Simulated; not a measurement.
Si2H5S (charge +1): molecular dynamics (part 1 of 3)

- system: Si2H5S, charge +1
- method: RKS PBE0-D4/def2-SVPD

It belongs to a series of runs on one base structure; here: dynamics from the highest image of the converged band.

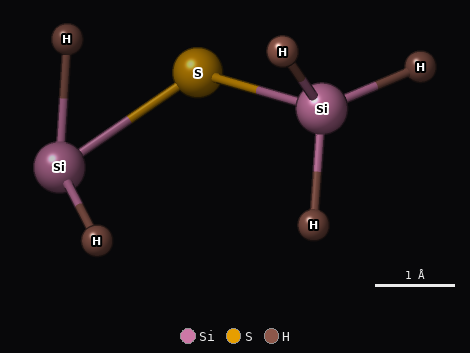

Figure 1. The starting structure (ball-and-stick view, seen at a tilt).

**Input file**
```yaml
crystal:
  periodic: [false, false, false]
  atoms:
    - { symbol: Si, position_ang: [-1.354152, 1.456452, -1.075586] }
    - { symbol: S, position_ang: [0.248776, 0.028144, -1.310503] }
    - { symbol: Si, position_ang: [0.651754, -0.997708, 0.672556] }
    - { symbol: H, position_ang: [-1.840244, 1.153281, 0.31864] }
    - { symbol: H, position_ang: [0.186024, 1.766849, -1.509485] }
    - { symbol: H, position_ang: [1.428474, -2.204321, 0.304964] }
    - { symbol: H, position_ang: [-0.728663, -1.230821, 1.169088] }
    - { symbol: H, position_ang: [1.408031, 0.028123, 1.430325] }
total_charge: 1
basis:
  gaussian: { orbitals: def2-SVPD }
hamiltonian:
  xc: pbe0
  dispersion: d4
md:
  timestep: 0.5
  n_steps: 200
  ensemble: nve
  temperature: 100.0
  initial_velocities: maxwell_boltzmann
  seed: 10351
```

Machine: 2 threads of Arm Neoverse V2, 24 GiB of memory available, shared host.

Run as:
```bash
dft run input.yaml --threads 2 --pin off --max-ram 3072MiB --backend cpu --events-out ev --progress --plain --runs-dir out
```

**Log**
```
Engine: dft, aarch64-unknown-linux-gnu
Functional definition: PBE0
  parameter a = 0.25
  parameter kappa = 0.804
  parameter beta = 0.06672455060314922
  exchange = (1 - a)*pbe_x(kappa = kappa, mu = beta*pi^2/3) + a*exact_x
  correlation = pbe_c(beta = beta)
1147 factors; integrals over basis functions are off by at most 3.9e-4 eV
mean field evaluation 1: about -26639.5820 eV, gradient 3.2e1 eV
mean field evaluation 2: about -26625.0462 eV, gradient 6.9e1 eV
mean field evaluation 4: about -26643.5429 eV, gradient 3.9e0 eV
mean field evaluation 8: about -26643.6000 eV, gradient 1.0e-1 eV
mean field -26643.60005550 eV, -979.1342423589 hartree, gradient 3.0e-5 eV, S^2 0.000000; 0 other end points of the search recorded, 0 dependent functions left out
the calculation of the forces begins
reference -26643.60009577 eV, -979.1342438387 hartree; 24, 24 occupied and 91, 91 virtual orbitals, 1147 factors
md step     0: t =     0.00 fs  T =   100.0 K  F+E_penalty+E_count = -26643.75170044 eV  E_kin = 0.077556 eV  conserved = -26643.67414444 eV  (25 SCF iters)
these checks for a lower state are left out or cut short: starts, cluster_reference, orbital_swaps, neighbouring_geometries, increment
1147 factors; integrals over basis functions are off by at most 3.9e-4 eV
mean field evaluation 16: about -26643.5987 eV, gradient 5.3e-1 eV
mean field -26643.59922598 eV, -979.1342118747 hartree, gradient 2.1e-5 eV, S^2 0.000000; 0 other end points of the search recorded, 0 dependent functions left out
the calculation of the forces begins
reference -26643.59926621 eV, -979.1342133529 hartree; 24, 24 occupied and 91, 91 virtual orbitals, 1147 factors
md step     1: t =     0.50 fs  T =    99.0 K  F+E_penalty+E_count = -26643.75088290 eV  E_kin = 0.076746 eV  conserved = -26643.67413728 eV  (26 SCF iters)
[... from here on the SCF iterations and repeated set-up lines of each step are left out, up to the last step ...]
md step     2: t =     1.00 fs  T =    95.9 K  F+E_penalty+E_count = -26643.74850381 eV  E_kin = 0.074390 eV  conserved = -26643.67411421 eV  (26 SCF iters)
md step     3: t =     1.50 fs  T =    91.4 K  F+E_penalty+E_count = -26643.74493075 eV  E_kin = 0.070851 eV  conserved = -26643.67408021 eV  (26 SCF iters)
md step     4: t =     2.00 fs  T =    86.0 K  F+E_penalty+E_count = -26643.74070547 eV  E_kin = 0.066664 eV  conserved = -26643.67404110 eV  (26 SCF iters)
md step     5: t =     2.50 fs  T =    80.5 K  F+E_penalty+E_count = -26643.73645034 eV  E_kin = 0.062446 eV  conserved = -26643.67400419 eV  (26 SCF iters)
md step     6: t =     3.00 fs  T =    75.8 K  F+E_penalty+E_count = -26643.73276052 eV  E_kin = 0.058786 eV  conserved = -26643.67397455 eV  (26 SCF iters)
md step     7: t =     3.50 fs  T =    72.4 K  F+E_penalty+E_count = -26643.73010979 eV  E_kin = 0.056153 eV  conserved = -26643.67395715 eV  (26 SCF iters)
md step     8: t =     4.00 fs  T =    70.7 K  F+E_penalty+E_count = -26643.72877593 eV  E_kin = 0.054822 eV  conserved = -26643.67395434 eV  (26 SCF iters)
md step     9: t =     4.50 fs  T =    70.7 K  F+E_penalty+E_count = -26643.72880501 eV  E_kin = 0.054839 eV  conserved = -26643.67396570 eV  (26 SCF iters)
md step    10: t =     5.00 fs  T =    72.2 K  F+E_penalty+E_count = -26643.73001751 eV  E_kin = 0.056029 eV  conserved = -26643.67398834 eV  (26 SCF iters)
md step    11: t =     5.50 fs  T =    74.8 K  F+E_penalty+E_count = -26643.73205500 eV  E_kin = 0.058038 eV  conserved = -26643.67401738 eV  (26 SCF iters)
md step    12: t =     6.00 fs  T =    77.9 K  F+E_penalty+E_count = -26643.73445774 eV  E_kin = 0.060412 eV  conserved = -26643.67404608 eV  (26 SCF iters)
md step    13: t =     6.50 fs  T =    80.8 K  F+E_penalty+E_count = -26643.73676485 eV  E_kin = 0.062696 eV  conserved = -26643.67406914 eV  (26 SCF iters)
md step    14: t =     7.00 fs  T =    83.2 K  F+E_penalty+E_count = -26643.73861276 eV  E_kin = 0.064532 eV  conserved = -26643.67408037 eV  (26 SCF iters)
md step    15: t =     7.50 fs  T =    84.8 K  F+E_penalty+E_count = -26643.73982844 eV  E_kin = 0.065753 eV  conserved = -26643.67407552 eV  (26 SCF iters)
md step    16: t =     8.00 fs  T =    85.7 K  F+E_penalty+E_count = -26643.74049610 eV  E_kin = 0.066444 eV  conserved = -26643.67405256 eV  (26 SCF iters)
md step    17: t =     8.50 fs  T =    86.4 K  F+E_penalty+E_count = -26643.74098907 eV  E_kin = 0.066977 eV  conserved = -26643.67401208 eV  (26 SCF iters)
md step    18: t =     9.00 fs  T =    87.7 K  F+E_penalty+E_count = -26643.74195933 eV  E_kin = 0.068002 eV  conserved = -26643.67395777 eV  (26 SCF iters)
md step    19: t =     9.50 fs  T =    90.8 K  F+E_penalty+E_count = -26643.74428101 eV  E_kin = 0.070386 eV  conserved = -26643.67389522 eV  (26 SCF iters)
md step    20: t =    10.00 fs  T =    96.9 K  F+E_penalty+E_count = -26643.74895704 eV  E_kin = 0.075125 eV  conserved = -26643.67383228 eV  (26 SCF iters)
md step    21: t =    10.50 fs  T =   107.3 K  F+E_penalty+E_count = -26643.75699965 eV  E_kin = 0.083223 eV  conserved = -26643.67377658 eV  (26 SCF iters)
md step    22: t =    11.00 fs  T =   123.2 K  F+E_penalty+E_count = -26643.76931104 eV  E_kin = 0.095576 eV  conserved = -26643.67373467 eV  (26 SCF iters)
md step    23: t =    11.50 fs  T =   145.5 K  F+E_penalty+E_count = -26643.78658599 eV  E_kin = 0.112876 eV  conserved = -26643.67371026 eV  (26 SCF iters)
md step    24: t =    12.00 fs  T =   174.8 K  F+E_penalty+E_count = -26643.80925682 eV  E_kin = 0.135552 eV  conserved = -26643.67370459 eV  (25 SCF iters)
md step    25: t =    12.50 fs  T =   211.2 K  F+E_penalty+E_count = -26643.83748251 eV  E_kin = 0.163766 eV  conserved = -26643.67371680 eV  (25 SCF iters)
md step    26: t =    13.00 fs  T =   254.6 K  F+E_penalty+E_count = -26643.87117026 eV  E_kin = 0.197423 eV  conserved = -26643.67374690 eV  (25 SCF iters)
md step    27: t =    13.50 fs  T =   304.6 K  F+E_penalty+E_count = -26643.90999707 eV  E_kin = 0.236201 eV  conserved = -26643.67379618 eV  (26 SCF iters)
md step    28: t =    14.00 fs  T =   360.4 K  F+E_penalty+E_count = -26643.95340659 eV  E_kin = 0.279537 eV  conserved = -26643.67386974 eV  (26 SCF iters)
md step    29: t =    14.50 fs  T =   421.1 K  F+E_penalty+E_count = -26644.00056187 eV  E_kin = 0.326590 eV  conserved = -26643.67397170 eV  (26 SCF iters)
md step    30: t =    15.00 fs  T =   485.1 K  F+E_penalty+E_count = -26644.05029863 eV  E_kin = 0.376202 eV  conserved = -26643.67409700 eV  (26 SCF iters, 3 dispersion substeps)
md step    31: t =    15.50 fs  T =   550.5 K  F+E_penalty+E_count = -26644.10117169 eV  E_kin = 0.426939 eV  conserved = -26643.67423227 eV  (25 SCF iters, 3 dispersion substeps)
md step    32: t =    16.00 fs  T =   615.5 K  F+E_penalty+E_count = -26644.15171089 eV  E_kin = 0.477370 eV  conserved = -26643.67434057 eV  (25 SCF iters, 3 dispersion substeps)
md step    33: t =    16.50 fs  T =   678.9 K  F+E_penalty+E_count = -26644.20093348 eV  E_kin = 0.526564 eV  conserved = -26643.67436979 eV  (25 SCF iters, 3 dispersion substeps)
md step    34: t =    17.00 fs  T =   741.1 K  F+E_penalty+E_count = -26644.24902245 eV  E_kin = 0.574746 eV  conserved = -26643.67427627 eV  (24 SCF iters, 3 dispersion substeps)
md step    35: t =    17.50 fs  T =   804.3 K  F+E_penalty+E_count = -26644.29785071 eV  E_kin = 0.623787 eV  conserved = -26643.67406327 eV  (24 SCF iters, 3 dispersion substeps)
md step    36: t =    18.00 fs  T =   872.9 K  F+E_penalty+E_count = -26644.35081543 eV  E_kin = 0.676998 eV  conserved = -26643.67381714 eV  (24 SCF iters, 3 dispersion substeps)
md step    37: t =    18.50 fs  T =   951.4 K  F+E_penalty+E_count = -26644.41154504 eV  E_kin = 0.737852 eV  conserved = -26643.67369315 eV  (24 SCF iters, 3 dispersion substeps)
md step    38: t =    19.00 fs  T =  1041.7 K  F+E_penalty+E_count = -26644.48172552 eV  E_kin = 0.807891 eV  conserved = -26643.67383480 eV  (24 SCF iters, 3 dispersion substeps)
md step    39: t =    19.50 fs  T =  1141.0 K  F+E_penalty+E_count = -26644.55917813 eV  E_kin = 0.884905 eV  conserved = -26643.67427360 eV  (24 SCF iters, 3 dispersion substeps)
md step    40: t =    20.00 fs  T =  1241.2 K  F+E_penalty+E_count = -26644.63753778 eV  E_kin = 0.962644 eV  conserved = -26643.67489355 eV  (25 SCF iters, 3 dispersion substeps)
md step    41: t =    20.50 fs  T =  1331.3 K  F+E_penalty+E_count = -26644.70797971 eV  E_kin = 1.032484 eV  conserved = -26643.67549523 eV  (25 SCF iters, 3 dispersion substeps)
md step    42: t =    21.00 fs  T =  1400.5 K  F+E_penalty+E_count = -26644.76209265 eV  E_kin = 1.086188 eV  conserved = -26643.67590484 eV  (24 SCF iters, 3 dispersion substeps)
md step    43: t =    21.50 fs  T =  1442.0 K  F+E_penalty+E_count = -26644.79436995 eV  E_kin = 1.118324 eV  conserved = -26643.67604585 eV  (24 SCF iters, 3 dispersion substeps)
md step    44: t =    22.00 fs  T =  1453.6 K  F+E_penalty+E_count = -26644.80331751 eV  E_kin = 1.127380 eV  conserved = -26643.67593739 eV  (24 SCF iters, 3 dispersion substeps)
md step    45: t =    22.50 fs  T =  1438.3 K  F+E_penalty+E_count = -26644.79116593 eV  E_kin = 1.115511 eV  conserved = -26643.67565527 eV  (24 SCF iters, 3 dispersion substeps)
md step    46: t =    23.00 fs  T =  1402.2 K  F+E_penalty+E_count = -26644.76275028 eV  E_kin = 1.087464 eV  conserved = -26643.67528591 eV  (25 SCF iters, 3 dispersion substeps)
md step    47: t =    23.50 fs  T =  1353.0 K  F+E_penalty+E_count = -26644.72420423 eV  E_kin = 1.049303 eV  conserved = -26643.67490116 eV  (25 SCF iters, 3 dispersion substeps)
md step    48: t =    24.00 fs  T =  1298.8 K  F+E_penalty+E_count = -26644.68185501 eV  E_kin = 1.007303 eV  conserved = -26643.67455152 eV  (24 SCF iters, 3 dispersion substeps)
md step    49: t =    24.50 fs  T =  1247.1 K  F+E_penalty+E_count = -26644.64143999 eV  E_kin = 0.967174 eV  conserved = -26643.67426599 eV  (25 SCF iters, 3 dispersion substeps)
md step    50: t =    25.00 fs  T =  1203.7 K  F+E_penalty+E_count = -26644.60763099 eV  E_kin = 0.933570 eV  conserved = -26643.67406105 eV  (25 SCF iters, 3 dispersion substeps)
md step    51: t =    25.50 fs  T =  1173.1 K  F+E_penalty+E_count = -26644.58377282 eV  E_kin = 0.909829 eV  conserved = -26643.67394341 eV  (25 SCF iters, 3 dispersion substeps)
md step    52: t =    26.00 fs  T =  1157.7 K  F+E_penalty+E_count = -26644.57176628 eV  E_kin = 0.897852 eV  conserved = -26643.67391477 eV  (25 SCF iters, 3 dispersion substeps)
md step    53: t =    26.50 fs  T =  1158.0 K  F+E_penalty+E_count = -26644.57203429 eV  E_kin = 0.898060 eV  conserved = -26643.67397432 eV  (25 SCF iters, 3 dispersion substeps)
md step    54: t =    27.00 fs  T =  1172.6 K  F+E_penalty+E_count = -26644.58353317 eV  E_kin = 0.909413 eV  conserved = -26643.67412057 eV  (25 SCF iters, 3 dispersion substeps)
md step    55: t =    27.50 fs  T =  1198.4 K  F+E_penalty+E_count = -26644.60378435 eV  E_kin = 0.929433 eV  conserved = -26643.67435119 eV  (25 SCF iters, 3 dispersion substeps)
md step    56: t =    28.00 fs  T =  1230.4 K  F+E_penalty+E_count = -26644.62892951 eV  E_kin = 0.954270 eV  conserved = -26643.67465949 eV  (24 SCF iters, 3 dispersion substeps)
md step    57: t =    28.50 fs  T =  1262.1 K  F+E_penalty+E_count = -26644.65385565 eV  E_kin = 0.978825 eV  conserved = -26643.67503028 eV  (24 SCF iters, 3 dispersion substeps)
md step    58: t =    29.00 fs  T =  1285.6 K  F+E_penalty+E_count = -26644.67247953 eV  E_kin = 0.997052 eV  conserved = -26643.67542730 eV  (25 SCF iters, 3 dispersion substeps)
md step    59: t =    29.50 fs  T =  1292.7 K  F+E_penalty+E_count = -26644.67835559 eV  E_kin = 1.002575 eV  conserved = -26643.67578099 eV  (25 SCF iters, 3 dispersion substeps)
md step    60: t =    30.00 fs  T =  1276.2 K  F+E_penalty+E_count = -26644.66578582 eV  E_kin = 0.989803 eV  conserved = -26643.67598284 eV  (25 SCF iters, 3 dispersion substeps)
md step    61: t =    30.50 fs  T =  1232.1 K  F+E_penalty+E_count = -26644.63148972 eV  E_kin = 0.955587 eV  conserved = -26643.67590254 eV  (25 SCF iters, 3 dispersion substeps)
md step    62: t =    31.00 fs  T =  1161.9 K  F+E_penalty+E_count = -26644.57654486 eV  E_kin = 0.901101 eV  conserved = -26643.67544384 eV  (25 SCF iters, 3 dispersion substeps)
md step    63: t =    31.50 fs  T =  1074.2 K  F+E_penalty+E_count = -26644.50773280 eV  E_kin = 0.833095 eV  conserved = -26643.67463771 eV  (25 SCF iters, 3 dispersion substeps)
md step    64: t =    32.00 fs  T =   984.1 K  F+E_penalty+E_count = -26644.43695152 eV  E_kin = 0.763241 eV  conserved = -26643.67371067 eV  (25 SCF iters, 3 dispersion substeps)
md step    65: t =    32.50 fs  T =   908.7 K  F+E_penalty+E_count = -26644.37781038 eV  E_kin = 0.704782 eV  conserved = -26643.67302805 eV  (24 SCF iters, 3 dispersion substeps)
md step    66: t =    33.00 fs  T =   860.5 K  F+E_penalty+E_count = -26644.34029718 eV  E_kin = 0.667406 eV  conserved = -26643.67289125 eV  (25 SCF iters, 3 dispersion substeps)
md step    67: t =    33.50 fs  T =   842.1 K  F+E_penalty+E_count = -26644.32641869 eV  E_kin = 0.653090 eV  conserved = -26643.67332819 eV  (25 SCF iters, 3 dispersion substeps)
md step    68: t =    34.00 fs  T =   845.4 K  F+E_penalty+E_count = -26644.32974068 eV  E_kin = 0.655662 eV  conserved = -26643.67407839 eV  (25 SCF iters, 3 dispersion substeps)
md step    69: t =    34.50 fs  T =   856.5 K  F+E_penalty+E_count = -26644.33906793 eV  E_kin = 0.664283 eV  conserved = -26643.67478500 eV  (25 SCF iters, 3 dispersion substeps)
md step    70: t =    35.00 fs  T =   861.9 K  F+E_penalty+E_count = -26644.34362522 eV  E_kin = 0.668418 eV  conserved = -26643.67520734 eV  (25 SCF iters, 3 dispersion substeps)
md step    71: t =    35.50 fs  T =   852.9 K  F+E_penalty+E_count = -26644.33672656 eV  E_kin = 0.661437 eV  conserved = -26643.67528989 eV  (25 SCF iters, 3 dispersion substeps)
md step    72: t =    36.00 fs  T =   827.4 K  F+E_penalty+E_count = -26644.31678088 eV  E_kin = 0.641672 eV  conserved = -26643.67510908 eV  (25 SCF iters, 3 dispersion substeps)
md step    73: t =    36.50 fs  T =   788.5 K  F+E_penalty+E_count = -26644.28630315 eV  E_kin = 0.611520 eV  conserved = -26643.67478357 eV  (25 SCF iters, 3 dispersion substeps)
md step    74: t =    37.00 fs  T =   742.4 K  F+E_penalty+E_count = -26644.25018859 eV  E_kin = 0.575772 eV  conserved = -26643.67441615 eV  (25 SCF iters, 3 dispersion substeps)
md step    75: t =    37.50 fs  T =   696.3 K  F+E_penalty+E_count = -26644.21413522 eV  E_kin = 0.540061 eV  conserved = -26643.67407455 eV  (25 SCF iters, 3 dispersion substeps)
md step    76: t =    38.00 fs  T =   657.3 K  F+E_penalty+E_count = -26644.18354922 eV  E_kin = 0.509753 eV  conserved = -26643.67379620 eV  (25 SCF iters, 3 dispersion substeps)
md step    77: t =    38.50 fs  T =   630.9 K  F+E_penalty+E_count = -26644.16290323 eV  E_kin = 0.489304 eV  conserved = -26643.67359939 eV  (26 SCF iters, 3 dispersion substeps)
md step    78: t =    39.00 fs  T =   621.4 K  F+E_penalty+E_count = -26644.15539317 eV  E_kin = 0.481899 eV  conserved = -26643.67349373 eV  (26 SCF iters, 3 dispersion substeps)
md step    79: t =    39.50 fs  T =   630.9 K  F+E_penalty+E_count = -26644.16274875 eV  E_kin = 0.489263 eV  conserved = -26643.67348558 eV  (26 SCF iters, 3 dispersion substeps)
md step    80: t =    40.00 fs  T =   659.6 K  F+E_penalty+E_count = -26644.18511332 eV  E_kin = 0.511533 eV  conserved = -26643.67357986 eV  (26 SCF iters, 3 dispersion substeps)
md step    81: t =    40.50 fs  T =   705.5 K  F+E_penalty+E_count = -26644.22096615 eV  E_kin = 0.547188 eV  conserved = -26643.67377854 eV  (27 SCF iters, 3 dispersion substeps)
md step    82: t =    41.00 fs  T =   764.7 K  F+E_penalty+E_count = -26644.26710867 eV  E_kin = 0.593032 eV  conserved = -26643.67407639 eV  (25 SCF iters, 3 dispersion substeps)
md step    83: t =    41.50 fs  T =   830.8 K  F+E_penalty+E_count = -26644.31877869 eV  E_kin = 0.644325 eV  conserved = -26643.67445399 eV  (24 SCF iters, 3 dispersion substeps)
md step    84: t =    42.00 fs  T =   896.3 K  F+E_penalty+E_count = -26644.36999769 eV  E_kin = 0.695130 eV  conserved = -26643.67486803 eV  (25 SCF iters, 3 dispersion substeps)
md step    85: t =    42.50 fs  T =   952.9 K  F+E_penalty+E_count = -26644.41428566 eV  E_kin = 0.739043 eV  conserved = -26643.67524307 eV  (31 SCF iters, 3 dispersion substeps)
md step    86: t =    43.00 fs  T =   993.3 K  F+E_penalty+E_count = -26644.44584971 eV  E_kin = 0.770377 eV  conserved = -26643.67547241 eV  (25 SCF iters, 3 dispersion substeps)
md step    87: t =    43.50 fs  T =  1013.1 K  F+E_penalty+E_count = -26644.46120012 eV  E_kin = 0.785757 eV  conserved = -26643.67544301 eV  (25 SCF iters, 3 dispersion substeps)
md step    88: t =    44.00 fs  T =  1013.1 K  F+E_penalty+E_count = -26644.46078730 eV  E_kin = 0.785691 eV  conserved = -26643.67509633 eV  (25 SCF iters, 3 dispersion substeps)
md step    89: t =    44.50 fs  T =   999.6 K  F+E_penalty+E_count = -26644.44976793 eV  E_kin = 0.775265 eV  conserved = -26643.67450255 eV  (29 SCF iters, 3 dispersion substeps)
md step    90: t =    45.00 fs  T =   983.8 K  F+E_penalty+E_count = -26644.43686112 eV  E_kin = 0.762971 eV  conserved = -26643.67389012 eV  (31 SCF iters, 3 dispersion substeps)
md step    91: t =    45.50 fs  T =   976.6 K  F+E_penalty+E_count = -26644.43097646 eV  E_kin = 0.757418 eV  conserved = -26643.67355856 eV  (30 SCF iters, 3 dispersion substeps)
md step    92: t =    46.00 fs  T =   984.1 K  F+E_penalty+E_count = -26644.43693264 eV  E_kin = 0.763242 eV  conserved = -26643.67369033 eV  (24 SCF iters, 3 dispersion substeps)
md step    93: t =    46.50 fs  T =  1004.0 K  F+E_penalty+E_count = -26644.45287288 eV  E_kin = 0.778651 eV  conserved = -26643.67422156 eV  (31 SCF iters, 3 dispersion substeps)
md step    94: t =    47.00 fs  T =  1026.7 K  F+E_penalty+E_count = -26644.47118170 eV  E_kin = 0.796293 eV  conserved = -26643.67488880 eV  (31 SCF iters, 3 dispersion substeps)
md step    95: t =    47.50 fs  T =  1040.3 K  F+E_penalty+E_count = -26644.48223834 eV  E_kin = 0.806829 eV  conserved = -26643.67540945 eV  (25 SCF iters, 3 dispersion substeps)
md step    96: t =    48.00 fs  T =  1035.2 K  F+E_penalty+E_count = -26644.47850122 eV  E_kin = 0.802869 eV  conserved = -26643.67563173 eV  (24 SCF iters, 3 dispersion substeps)
md step    97: t =    48.50 fs  T =  1007.3 K  F+E_penalty+E_count = -26644.45679011 eV  E_kin = 0.781231 eV  conserved = -26643.67555924 eV  (25 SCF iters, 3 dispersion substeps)
md step    98: t =    49.00 fs  T =   958.1 K  F+E_penalty+E_count = -26644.41833863 eV  E_kin = 0.743054 eV  conserved = -26643.67528484 eV  (25 SCF iters, 3 dispersion substeps)
md step    99: t =    49.50 fs  T =   893.0 K  F+E_penalty+E_count = -26644.36747486 eV  E_kin = 0.692554 eV  conserved = -26643.67492038 eV  (25 SCF iters, 3 dispersion substeps)
md step   100: t =    50.00 fs  T =   819.3 K  F+E_penalty+E_count = -26644.30997708 eV  E_kin = 0.635427 eV  conserved = -26643.67455029 eV  (25 SCF iters, 3 dispersion substeps)
md step   101: t =    50.50 fs  T =   744.7 K  F+E_penalty+E_count = -26644.25176653 eV  E_kin = 0.577542 eV  conserved = -26643.67422457 eV  (25 SCF iters, 3 dispersion substeps)
md step   102: t =    51.00 fs  T =   675.8 K  F+E_penalty+E_count = -26644.19810167 eV  E_kin = 0.524135 eV  conserved = -26643.67396625 eV  (25 SCF iters, 3 dispersion substeps)
md step   103: t =    51.50 fs  T =   618.1 K  F+E_penalty+E_count = -26644.15317942 eV  E_kin = 0.479396 eV  conserved = -26643.67378359 eV  (25 SCF iters, 3 dispersion substeps)
md step   104: t =    52.00 fs  T =   575.4 K  F+E_penalty+E_count = -26644.11996586 eV  E_kin = 0.446284 eV  conserved = -26643.67368191 eV  (25 SCF iters, 3 dispersion substeps)
```

The PBE0-D4/def2-SVPD dynamics run behind this (8 atoms in its input) took 6.4 min of wall time on 2 threads of Arm Neoverse V2. The machine was shared, and the program was a development build.
